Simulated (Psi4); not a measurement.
# MP3/def2-TZVP (core potential) run of CsI (SMILES [I][Cs])

What is the energy change on altering one bond length of CsI at MP3/def2-TZVP (core potential)? Input form: a QCSchema input.

Program for the calculation: Psi4 1.11.

1 further run of the same task is left out (set aside as unsound or not needed). Runs told in other sessions of the task aren't counted.

## 1. The structure to begin with

CsI has 2 atoms, charge 0, and is taken as a singlet. SMILES: `[I][Cs]`. The bond length is the measured one.

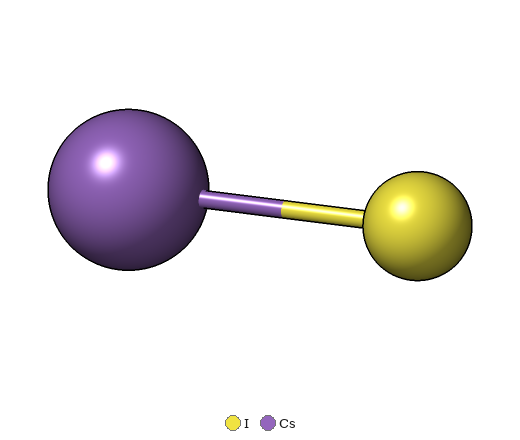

Viewed from a chosen angle; iodine yellow, caesium purple.

## 2. A single-point energy at MP3/def2-TZVP (core potential)

The input, input.json:

```json
{
 "schema_name": "qcschema_input",
 "schema_version": 1,
 "molecule": {
  "schema_name": "qcschema_molecule",
  "schema_version": 2,
  "symbols": ["I", "Cs"],
  "geometry": [0.0, 0.0, 0.0, 0.0, 0.0, 6.26480493],
  "molecular_charge": 0,
  "molecular_multiplicity": 1,
  "fix_symmetry": "c1",
  "fix_com": true,
  "fix_orientation": true
 },
 "driver": "energy",
 "model": {
  "method": "mp3",
  "basis": "def2-TZVP"
 },
 "keywords": {
  "puream": true,
  "e_convergence": 1e-09,
  "d_convergence": 1e-08,
  "scf_type": "pk",
  "num_frozen_docc": 4,
  "mp_type": "conv"
 }
}
```

The run is started by

```console
$ psi4 --qcschema input.json -n 1 --memory 1600MB
```

stdout:

```text
[...]
    !!!  WARNING: ECP capability is in beta. Please check occupations closely.  !!!
[...]
  Running in c1 symmetry.
[...]
  Nuclear repulsion =   35.914925127604889
[...]
  Multiplicity = 1
[...]
  Nalpha       = 17
  Nbeta        = 17
[...]
    Number of basis functions: 79
[...]
   @RHF iter   1:  -316.43769462122680   -3.42052e+00   8.06430e-03 DIIS/ADIIS
[...]
   @RHF iter  11:  -316.61401257825122   -7.95808e-13   8.35685e-10 DIIS
[...]
    Orbital Energies [Eh]
    ---------------------
    Doubly Occupied:
       1A     -7.617676     2A     -5.466014     3A     -5.465833
       4A     -5.465833     5A     -2.160174     6A     -2.159943
       7A     -2.159943     8A     -2.159732     9A     -2.159732
      10A     -1.321495    11A     -0.775130    12A     -0.687757
      13A     -0.687757    14A     -0.676674    15A     -0.287984
      16A     -0.281245    17A     -0.281245
[...]
  @RHF Final Energy:  -316.61401257825122
   => Energetics <=
    Nuclear Repulsion Energy =             35.9149251276048886
    One-Electron Energy =                -625.4295447451985410
    Two-Electron Energy =                 272.9006070393424466
    Total Energy =                       -316.6140125782512200
[...]
 Multipole Moments:
 ------------------------------------------------------------------------------------
     Multipole            Electronic (a.u.)      Nuclear  (a.u.)        Total (a.u.)
 ------------------------------------------------------------------------------------
 L = 1.  Multiply by 2.5417464519 to convert [e a0] to [Debye]
 Dipole X            :         -0.0000000            0.0000000           -0.0000000
 Dipole Y            :         -0.0000000            0.0000000           -0.0000000
 Dipole Z            :        -51.5540031           56.3832444            4.8292413
 Magnitude           :                                                    4.8292413
[...]
	SCS-MP2 Total Energy (a.u.)        :  -317.14973004840510
	SOS-MP2 Total Energy (a.u.)        :  -317.11669808271813
[...]
	SOS-PI-MP2 Total Energy (a.u.)     :  -317.15536619844636
[...]
	MP2 Total Energy (a.u.)            :  -317.21579397977894
[...]
	SCS-MP3 Total Energy (a.u.)        :  -317.14205476739983
[...]
	MP3 Total Energy (a.u.)            :  -317.18509285575789
[...]
```

The result, in JSON:

```text
{
 "driver": "energy",
 "model": {
  "method": "mp3",
  "basis": "def2-TZVP"
 },
 "success": true,
 "return_result": -317.1850928557579,
 "properties": {
  "calcinfo_nbasis": 79,
  "calcinfo_nmo": 79,
  "calcinfo_nalpha": 17,
  "calcinfo_nbeta": 17,
  "calcinfo_natom": 2,
  "nuclear_repulsion_energy": 35.91492512760489,
  "return_energy": -317.1850928557579,
  "scf_one_electron_energy": -625.4295447451985,
  "scf_two_electron_energy": 272.90060703934245,
  "scf_dipole_moment": [-1.0333772917592365e-08, -2.0907037996914056e-09, 4.8292412916336005],
  "scf_total_energy": -316.6140125782512,
  "scf_iterations": 11,
  "mp2_same_spin_correlation_energy": -0.2151002442454892,
  "mp2_opposite_spin_correlation_energy": -0.386681157282222,
  "mp2_singles_energy": 0.0,
  "mp2_doubles_energy": -0.6017814015277112,
  "mp2_correlation_energy": -0.6017814015277168,
  "mp2_total_energy": -317.21579397977894
 }
}
```

It took 9.6 s on 1 thread of Intel Xeon Platinum 8259CL at 2.50GHz (Skylake/Cascade Lake), shared host; peak memory 0.43 GiB.

## 3. The distorted shape

The input, csi.json:

```json
{
 "schema_name": "qcschema_input",
 "schema_version": 1,
 "molecule": {
  "schema_name": "qcschema_molecule",
  "schema_version": 2,
  "symbols": ["I", "Cs"],
  "geometry": [0.0, 0.0, -7.51772359, 0.0, 0.0, 6.26480493],
  "molecular_charge": 0,
  "molecular_multiplicity": 1,
  "fix_symmetry": "c1",
  "fix_com": true,
  "fix_orientation": true
 },
 "driver": "energy",
 "model": {
  "method": "mp3",
  "basis": "def2-TZVP"
 },
 "keywords": {
  "reference": "rhf",
  "puream": true,
  "e_convergence": 1e-09,
  "d_convergence": 1e-08,
  "scf_type": "pk",
  "num_frozen_docc": 4,
  "mp_type": "conv"
 }
}
```

The run is started by

```console
$ psi4 --qcschema csi.json -n 1 --memory 1600MB
```

stdout:

```text
[...]
    !!!  WARNING: ECP capability is in beta. Please check occupations closely.  !!!
[...]
  Running in c1 symmetry.
[...]
  Nuclear repulsion =   16.325016100891769
[...]
  Multiplicity = 1
[...]
  Nalpha       = 17
  Nbeta        = 17
[...]
    Number of basis functions: 79
[...]
   @RHF iter   1:  -316.33861540738889   -3.49304e+00   8.44074e-03 DIIS/ADIIS
[...]
   @RHF iter  11:  -316.54207348839049   -2.56932e-11   7.55411e-09 DIIS
[...]
    Orbital Energies [Eh]
    ---------------------
    Doubly Occupied:
       1A     -7.532070     2A     -5.380549     3A     -5.380141
       4A     -5.380141     5A     -2.074502     6A     -2.074350
       7A     -2.074350     8A     -2.073899     9A     -2.073899
      10A     -1.423480    11A     -0.786301    12A     -0.786301
      13A     -0.785138    14A     -0.676641    15A     -0.195807
      16A     -0.195343    17A     -0.195343
[...]
  @RHF Final Energy:  -316.54207348839049
   => Energetics <=
    Nuclear Repulsion Energy =             16.3250161008917694
    One-Electron Energy =                -587.5576676318266891
    Two-Electron Energy =                 254.6905780425445016
    Total Energy =                       -316.5420734883904288
[...]
 Multipole Moments:
 ------------------------------------------------------------------------------------
     Multipole            Electronic (a.u.)      Nuclear  (a.u.)        Total (a.u.)
 ------------------------------------------------------------------------------------
 L = 1.  Multiply by 2.5417464519 to convert [e a0] to [Debye]
 Dipole X            :         -0.0000000            0.0000000           -0.0000000
 Dipole Y            :          0.0000000            0.0000000            0.0000000
 Dipole Z            :        144.9018305         -131.5598454           13.3419852
 Magnitude           :                                                   13.3419852
[...]
	SCS-MP2 Total Energy (a.u.)        :  -317.07155322745587
	SOS-MP2 Total Energy (a.u.)        :  -317.03940756778121
[...]
	SOS-PI-MP2 Total Energy (a.u.)     :  -317.07766403542666
[...]
	MP2 Total Energy (a.u.)            :  -317.13584454680529
[...]
	SCS-MP3 Total Energy (a.u.)        :  -317.06455109476479
[...]
	MP3 Total Energy (a.u.)            :  -317.10783601604095
[...]
```

The result, in JSON:

```text
{
 "driver": "energy",
 "model": {
  "method": "mp3",
  "basis": "def2-TZVP"
 },
 "success": true,
 "return_result": -317.10783601604095,
 "properties": {
  "calcinfo_nbasis": 79,
  "calcinfo_nmo": 79,
  "calcinfo_nalpha": 17,
  "calcinfo_nbeta": 17,
  "calcinfo_natom": 2,
  "nuclear_repulsion_energy": 16.32501610089177,
  "return_energy": -317.10783601604095,
  "scf_one_electron_energy": -587.5576676318267,
  "scf_two_electron_energy": 254.6905780425445,
  "scf_dipole_moment": [-2.0781460372408339e-10, 6.830613513259198e-11, 13.341985165571202],
  "scf_total_energy": -316.5420734883905,
  "scf_iterations": 11,
  "mp2_same_spin_correlation_energy": -0.2112063819604164,
  "mp2_opposite_spin_correlation_energy": -0.3825646764543974,
  "mp2_singles_energy": 0.0,
  "mp2_doubles_energy": -0.5937710584148138,
  "mp2_correlation_energy": -0.5937710584148022,
  "mp2_total_energy": -317.1358445468053
 }
}
```

Run time: 9 s. Hardware: 1 thread of Intel Xeon Platinum 8259CL at 2.50GHz (Skylake/Cascade Lake), shared host; peak memory 0.43 GiB.

## 4. Summary of results

At MP3/def2-TZVP (core potential), 4 core orbitals frozen:

| quantity | value |
| --- | --- |
| first shape: total energy | -317.18509 Eh |
| first shape: HOMO energy (Hartree–Fock orbitals) | -7.65 eV |
| first shape: LUMO energy (Hartree–Fock orbitals) | -0.29 eV |
| first shape: HOMO–LUMO gap (Hartree–Fock orbitals) | 7.37 eV |
| first shape: correlation energy (4 core orbitals frozen) | -571.1 mEh |
| distorted shape: total energy | -317.10784 Eh |
| distorted shape: HOMO energy (Hartree–Fock orbitals) | -5.32 eV |
| distorted shape: LUMO energy (Hartree–Fock orbitals) | -1.62 eV |
| distorted shape: HOMO–LUMO gap (Hartree–Fock orbitals) | 3.69 eV |
| distorted shape: correlation energy (4 core orbitals frozen) | -565.8 mEh |
| energy change with the I1–Cs2 bond stretched from 3.315 to 7.293 Å | 2.102 eV |

What this shows: With the I1–Cs2 bond stretched from 3.315 to 7.293 Å the energy rises by 2.10 eV (203 kJ/mol). The first shape isn't relaxed at this level, so the change isn't measured from a minimum.
